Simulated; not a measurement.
# Bi2P5: a trial structure relaxed

Aim: relax a trial structure of Bi2P5 and see where it ends.

Computed with an electronic-structure code (DFT PBE, scalar-relativistic, plane waves, PAW, unless a step's input says otherwise).

### Step 1. Starting point

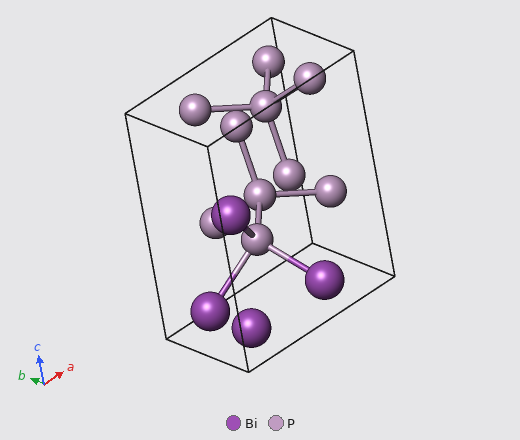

Start, viewed slightly off an axis; bismuth purple, phosphorus pink.

Structure file:

```cif
data_structure
_symmetry_space_group_name_H-M 'P 1'
_symmetry_Int_Tables_number 1
_cell_length_a 7.4325
_cell_length_b 7.4325
_cell_length_c 7.4325
_cell_angle_alpha 60.000
_cell_angle_beta 60.000
_cell_angle_gamma 60.000
_cell_volume 290.32
loop_
_atom_site_label
_atom_site_type_symbol
_atom_site_fract_x
_atom_site_fract_y
_atom_site_fract_z
_atom_site_occupancy
Bi1 Bi 0.12500 0.12500 0.12500 1
Bi2 Bi 0.62500 0.12500 0.12500 1
Bi3 Bi 0.12500 0.12500 0.62500 1
Bi4 Bi 0.12500 0.62500 0.12500 1
P1 P 0.75000 0.75000 0.75000 1
P2 P 0.50000 0.50000 0.50000 1
P3 P 0.87550 0.87550 0.87550 1
P4 P 0.87650 0.37450 0.37450 1
P5 P 0.87550 0.87550 0.37350 1
P6 P 0.37450 0.87650 0.37450 1
P7 P 0.37350 0.87550 0.87550 1
P8 P 0.37450 0.37450 0.37450 1
P9 P 0.87550 0.37350 0.87550 1
P10 P 0.37450 0.37450 0.87650 1
```

A structure generator made this guess: 4-, 6-connected net, elements by coordination (Fd-3m, No. 227). Its size is a rough estimate.

### Step 2. A first look at the guess

The input, input.yaml:

```yaml
crystal:
  lattice:
    - [0.0, 5.25554357, 5.25554357]
    - [5.25554357, 0.0, 5.25554357]
    - [5.25554357, 5.25554357, 0.0]
  atoms:
    - { symbol: Bi, position: [0.125, 0.125, 0.125] }
    - { symbol: Bi, position: [0.625, 0.125, 0.125] }
    - { symbol: Bi, position: [0.125, 0.125, 0.625] }
    - { symbol: Bi, position: [0.125, 0.625, 0.125] }
    - { symbol: P, position: [0.75, 0.75, 0.75] }
    - { symbol: P, position: [0.5, 0.5, 0.5] }
    - { symbol: P, position: [0.87550002, 0.87550002, 0.87550002] }
    - { symbol: P, position: [0.87650007, 0.37449998, 0.37449998] }
    - { symbol: P, position: [0.87550002, 0.87550002, 0.37349993] }
    - { symbol: P, position: [0.37449998, 0.87650007, 0.37449998] }
    - { symbol: P, position: [0.37349993, 0.87550002, 0.87550002] }
    - { symbol: P, position: [0.37449998, 0.37449998, 0.37449998] }
    - { symbol: P, position: [0.87550002, 0.37349993, 0.87550002] }
    - { symbol: P, position: [0.37449998, 0.37449998, 0.87650007] }
basis:
  ecutwfc: 420
kpoints:
  mp_grid: { grid: [4, 4, 4] }
hamiltonian:
  xc: pbe
scf:
  occupations: { method: gaussian, width: 0.1 }
  lower_state_search: "off"
output:
  forces: true
  stress: true
  eigenvalues: true
```

The run is started by

```sh
> dft run input.yaml --threads 1 --pin off --max-ram 2560MiB --backend cpu --events-out ev --progress --plain --runs-dir out
```

Output, cut to the lines that bear on the results:

```text
Warning: RAYON_NUM_THREADS=1 ignored (pool sized by the plan → 1); use --threads N
[...]
Pseudopotentials: kind: paw
Pseudopotential: Bi, paw, valence charge 15, recommended cutoff 420 eV (normal), Bi.paw
Pseudopotential: P, paw, valence charge 5, recommended cutoff 420 eV (normal), P.paw
Functional definition: PBE
[...]
Crystal: 14 atoms, lattice volume = 290.324 Å³
Basis set: ecut = 420 eV, 5769 PW (Γ), exchange–correlation on 100×100×100 points (8 copies of the dense FFT grid, shifted against one another)
Bands: 69, of which v1, the nominal top of the filled ones, is band 55 counted from 1 (54 counted from 0)
Symmetry: 48 space group operations
Space group: Fd-3m (ITA 227), of the structure as read, at distance tolerance 6.6e-5 Å
[...]
Entropy (-TS):   -0.065282 eV (-4.663 meV/atom)
Fermi energy:    9.931559 eV
[...]
--- Forces (eV/Å), atoms counted from 1 ---
  atom   1  Bi     0.00000000     0.00000000    -0.00000000
  atom   2  Bi     0.00000000    -0.00000000     0.00000000
  atom   3  Bi     0.00000000    -0.00000000     0.00000000
  atom   4  Bi     0.00000000    -0.00000000     0.00000000
  atom   5  P      0.00000000     0.00000000     0.00000000
  atom   6  P      0.00000000     0.00000000     0.00000000
  atom   7  P     -1.46783238    -1.46783238    -1.46783238
  atom   8  P      1.46783238    -1.46783238    -1.46783238
[...]
--- Stress (GPa, compression-positive) ---
       16.897563       0.000000       0.000000
       -0.000000      16.897563      -0.000000
        0.000000      -0.000000      16.897563
  P = ⅓ Tr σ = 16.8976 GPa (168.976 kbar)
--- Band table (eV; the first three rows and the last of 8) ---
[...]
```

Run time: 49 s. Hardware: 1 thread of Intel Xeon at 2.50GHz (Skylake/Cascade Lake), shared host; peak memory 0.57 GiB.

From the probe: pressure 16.9 GPa, largest force 2.54 eV/Å, gap on this mesh none (metal). A guess like this is first relaxed loosely on the coarse mesh.

(Part 1 of 3 ends here.)
